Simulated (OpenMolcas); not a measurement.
# CH3BN2 (SMILES B1N=CN1) at 6 levels

Aim: a comparison of 6 runs (HF/def2-SVP, B3LYP/6-31G*, SVWN5/def2-SVP, SSB-D (no dispersion term)/6-31G**, B2PLYP/6-31+G*, TPSSh/6-311+G**) of CH3BN2. 

The calculation is run with OpenMolcas 26.06.

8 further runs of the same task are left out: 8 set aside as unsound or not needed.

### Step 1. The system as given

The species is CH3BN2 (7 atoms), meant as a singlet with charge 0. SMILES: `B1N=CN1`. The coordinates come from a GFN2-xTB relaxation.

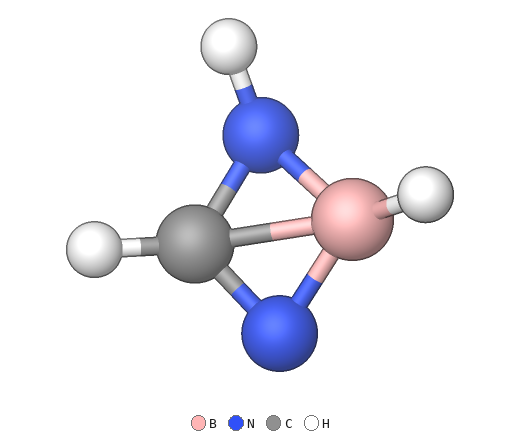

The structure, seen from a chosen angle (boron pink, nitrogen blue, carbon grey, hydrogen white).

### Step 2. Energy and forces at HF/def2-SVP (run 1)

The input, calc.input:

```
* CH3BN2 Hartree-Fock
>>> EXPORT MOLCAS_PRINT=2
&GATEWAY
BasLib = $CurrDir
BasisSet
B.def2-SVP....
B1 -0.460390 0.685860 -0.526860 angstrom
End of Basis
BasisSet
N.def2-SVP....
N2 -1.144840 0.337180 0.708650 angstrom
N4 0.864650 0.228820 -0.016640 angstrom
End of Basis
BasisSet
C.def2-SVP....
C3 -0.086300 -0.419810 0.740320 angstrom
End of Basis
BasisSet
H.def2-SVP....
H5 -0.825470 0.816370 -1.617780 angstrom
H6 0.019030 -1.399690 1.185300 angstrom
H7 1.633310 -0.248730 -0.473000 angstrom
End of Basis
&SEWARD
&SCF
Thresholds = 1e-10 1e-07 1e-07 1e-05
PrOrbitals = 1
&ALASKA
```

The basis set def2-SVP is read from a file made from the Basis Set Exchange's data (not shown).

Launch:

```sh
$ export MOLCAS_MEM=1860
$ pymolcas calc.input > calc.log
```

The program printed:

```text
--- Start Module: gateway ---
[...]
--- Stop Module: gateway /rc=_RC_ALL_IS_WELL_ ---
[...]
      Basis functions           71
[...]
--- Start Module: scf ---
[...]
       Convergence after  16 Iterations
[...]
::    Total SCF energy                               -173.0316675191
[...]
      Total spin, S                                     0.0000000000
[...]
      Total electronic charge=   28.000000
      Total            charge=   -0.000000
[...]
      Dipole Moment (debye):
      Origin of the operator (angstrom)=   -0.1701    0.1777    0.2195
                   X=  2.5885E+00               Y= -2.0204E+00               Z= -1.3062E+00           Total=  3.5339E+00
      Quadrupole Moment (debye*angstrom):
[...]
--- Stop Module: scf /rc=_RC_ALL_IS_WELL_ ---
[...]
--- Start Module: alaska ---
[...]
 *              Molecular gradients               *
 **************************************************
  Irreducible representation: a
 ------------------------------------------------------------------------------------------
                              X                       Y                       Z
 ------------------------------------------------------------------------------------------
  B1               -6.62792245894073E-03    1.21706557681200E-03   -1.99573201535364E-02
  N2               -1.38646557361852E-02    2.27369984832091E-02    1.19324591146253E-02
  N4               -1.56063360136720E-02    3.65753481310804E-03    1.06574408525446E-02
  C3                1.99698471912289E-02   -2.39634243546627E-02   -1.53420843667629E-02
  H5                5.94220952752744E-03   -7.76559329342513E-03    1.64503444058899E-02
  H6               -1.86357839021445E-03    5.25836218498688E-03   -2.98052705496299E-03
  H7                1.20504358802926E-02   -1.14094341003423E-03   -7.60312797756901E-04
 ------------------------------------------------------------------------------------------
--- Stop Module: alaska /rc=_RC_ALL_IS_WELL_ ---
[...]
```

It took 4.2 s on 1 thread of Intel Xeon 6975P-C (Granite Rapids), shared host; peak memory 0.42 GiB.

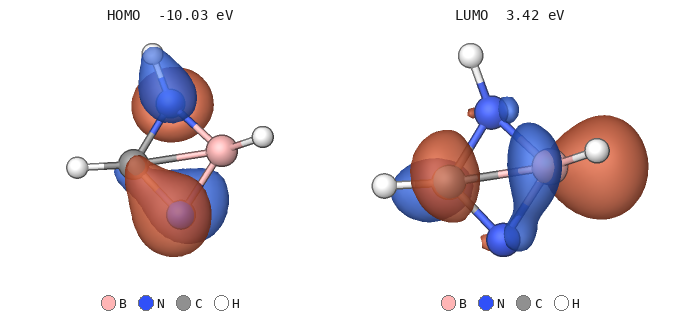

Frontier orbitals of this run, surfaces at ±0.2 Å^-3/2.

### Step 3. Energy and gradient at B3LYP/6-31G(d) (Cartesian functions) (run 2)

The input, mol.inp:

```
&gateway
 baslib
 $CurrDir
 coord
 7
 angstrom
 B       -0.460390       0.685860      -0.526860
 N       -1.144840       0.337180       0.708650
 C       -0.086300      -0.419810       0.740320
 N        0.864650       0.228820      -0.016640
 H       -0.825470       0.816370      -1.617780
 H        0.019030      -1.399690       1.185300
 H        1.633310      -0.248730      -0.473000
 basis
 6-31Gs
 group
 NoSym

&seward
 gridinput
 Grid=UltraFine
 End of Grid

&scf
 ksdft
 B3LYP
 thresholds
 1e-10 1e-07 1e-07 1e-05
 prorbitals
 0

&alaska
```

The basis set 6-31G* is read from a file made from the Basis Set Exchange's data (not shown).

Launch:

```sh
$ export MOLCAS_MEM=1860
$ pymolcas mol.inp > mol.log
```

The program printed:

```text
--- Start Module: gateway ---
[...]
--- Stop Module: gateway /rc=_RC_ALL_IS_WELL_ ---
[...]
      Basis functions           66
[...]
--- Start Module: scf ---
[...]
       Convergence after  15 Iterations
[...]
::    Total KS-DFT energy                            -174.2307347304
[...]
      Total spin, S                                     0.0000000000
[...]
      Total electronic charge=   28.000000
      Total            charge=   -0.000000
[...]
      Dipole Moment (debye):
      Origin of the operator (angstrom)=   -0.1701    0.1777    0.2195
                   X=  2.4385E+00               Y= -1.8257E+00               Z= -1.2243E+00           Total=  3.2830E+00
      Quadrupole Moment (debye*angstrom):
[...]
--- Stop Module: scf /rc=_RC_ALL_IS_WELL_ ---
[...]
--- Start Module: alaska ---
[...]
 *              Molecular gradients               *
 **************************************************
  Irreducible representation: a
 ------------------------------------------------------------------------------------------
                              X                       Y                       Z
 ------------------------------------------------------------------------------------------
  B1               -6.31909705254730E-03    9.37795111265238E-04   -1.13100351195126E-02
  N2                2.66223101796150E-02    1.14110192822192E-03   -1.80670310716469E-03
  C3                2.67942122947629E-03   -3.27976261024254E-03   -1.36109425512769E-02
  N4               -2.65513889606996E-02   -9.24912331342931E-03    8.99807621087656E-03
  H5                5.11167346265329E-03   -4.69854110769141E-03    1.46043146618955E-02
  H6               -2.02451422406680E-03    9.19262140571897E-03   -2.75303230129476E-03
  H7                4.81595365579679E-04    5.95590858613626E-03    5.87832220650708E-03
 ------------------------------------------------------------------------------------------
--- Stop Module: alaska /rc=_RC_ALL_IS_WELL_ ---
[...]
```

Wall time 16 s (1 thread of Intel Xeon 6975P-C (Granite Rapids), shared host); peak memory 0.41 GiB.

Runs 3 to 5 aren't shown in full; the table further down has their settings and results.

### Step 4. Energy and gradient at TPSSh/6-311+G(d,p) (run 6)

The input, mol.xyz:

```xyz
7

B     -0.460390     0.685860    -0.526860
N     -1.144840     0.337180     0.708650
C     -0.086300    -0.419810     0.740320
N      0.864650     0.228820    -0.016640
H     -0.825470     0.816370    -1.617780
H      0.019030    -1.399690     1.185300
H      1.633310    -0.248730    -0.473000
```

The input, job.input:

```
&GATEWAY
 BasLib=$CurrDir
 Coord=mol.xyz
 Basis=6-311pGss
 Group=NoSym

&SEWARD
 GridInput
 Grid=UltraFine
 End of Grid

&SCF
 KSDFT=HYB_MGGA_XC_TPSSH
 Thresholds=1e-10 1e-07 1e-07 1e-05
 PrOrbitals=1 1

&ALASKA
```

The basis set 6-311+G** is read from a file made from the Basis Set Exchange's data (not shown).

Launch:

```sh
$ export MOLCAS_MEM=1860
$ pymolcas job.input > job.log
```

The program printed:

```text
--- Start Module: gateway ---
[...]
--- Stop Module: gateway /rc=_RC_ALL_IS_WELL_ ---
[...]
      Basis functions          106
[...]
--- Start Module: scf ---
[...]
       Convergence after  16 Iterations
[...]
::    Total KS-DFT energy                            -174.2935654619
[...]
      Total spin, S                                     0.0000000000
[...]
      Total electronic charge=   28.000000
      Total            charge=   -0.000000
[...]
      Dipole Moment (debye):
      Origin of the operator (angstrom)=   -0.1701    0.1777    0.2195
                   X=  2.5663E+00               Y= -1.7641E+00               Z= -1.2483E+00           Total=  3.3550E+00
      Quadrupole Moment (debye*angstrom):
[...]
--- Stop Module: scf /rc=_RC_ALL_IS_WELL_ ---
[...]
--- Start Module: alaska ---
[...]
 *              Molecular gradients               *
 **************************************************
  Irreducible representation: a
 ------------------------------------------------------------------------------------------
                              X                       Y                       Z
 ------------------------------------------------------------------------------------------
  B1               -5.26957053479915E-03    2.47103364538681E-03   -7.94213577230263E-03
  N2                2.75647419405445E-02   -2.05862273454827E-03   -3.23849432279655E-03
  C3                9.35537457466218E-04    6.73718389768041E-04   -1.26202430007325E-02
  N4               -2.62442562993748E-02   -8.96222567746729E-03    8.48751724003050E-03
  H5                4.19722599294281E-03   -4.47854585059360E-03    1.20265916253990E-02
  H6               -1.73319978761549E-03    7.61319053300857E-03   -1.92180287139565E-03
  H7                5.49521230852168E-04    4.74145169447793E-03    5.20856710183315E-03
 ------------------------------------------------------------------------------------------
--- Stop Module: alaska /rc=_RC_ALL_IS_WELL_ ---
[...]
```

It took 47 s on 1 thread of Intel Xeon 6975P-C (Granite Rapids), shared host; peak memory 0.61 GiB.

### Step 5. All runs side by side

| run | level | Cartesian functions | integration grid | energy (Eh) | dipole moment (D) | HOMO energy (eV) | LUMO energy (eV) | wall time |
| --- | --- | --- | --- | --- | --- | --- | --- | --- |
| 1 | HF/def2-SVP | no | – | -173.031668 | 3.53 | -10.03 | 3.42 | 4.2 s |
| 2 | B3LYP/6-31G* (Cartesian functions) | yes | UltraFine | -174.230735 | 3.28 | -6.61 | -0.54 | 16 s |
| 3 | SVWN5/def2-SVP | no | UltraFine | -172.579230 | 3.34 | -5.76 | -1.93 | 13 s |
| 4 | SSB-D (no dispersion term)/6-31G** (Cartesian functions, C-PCM heptane) | yes | – | -175.693865 | 3.73 | -5.70 | -1.34 | 11 s |
| 5 | B2PLYP/6-31+G* (spherical functions) | no | UltraFine | -174.052600 | 3.51 | -8.29 | 0.39 | 17 s |
| 6 | TPSSh/6-311+G** | no | UltraFine | -174.293565 | 3.36 | -6.51 | -1.28 | 47 s |

### Step 6. Outcome

| quantity | value |
| --- | --- |
| run 6: total energy | -174.29357 Eh |
| run 6: dipole moment | 3.36 D |
| run 6: HOMO energy | -6.51 eV |
| run 6: LUMO energy | -1.28 eV |
| run 6: HOMO–LUMO gap | 5.24 eV |
| run 6: largest force on an atom | 1.491 eV/Å |

What this shows: The dipole moment (its size) runs from 3.28 D (B3LYP/6-31G*) to 3.73 D (SSB-D (no dispersion term)/6-31G**). The two ends differ in method and basis and solvent. The HOMO–LUMO gap runs from 3.83 eV (SVWN5/def2-SVP) to 13.45 eV (HF/def2-SVP). Exact exchange widens orbital gaps. For B2PLYP the log adds the whole second-order term; the table takes 0.27 of it, as the functional is defined. Totals of different functionals can't be ranked against each other. All runs together took 1.8 min, the longest 47 s.
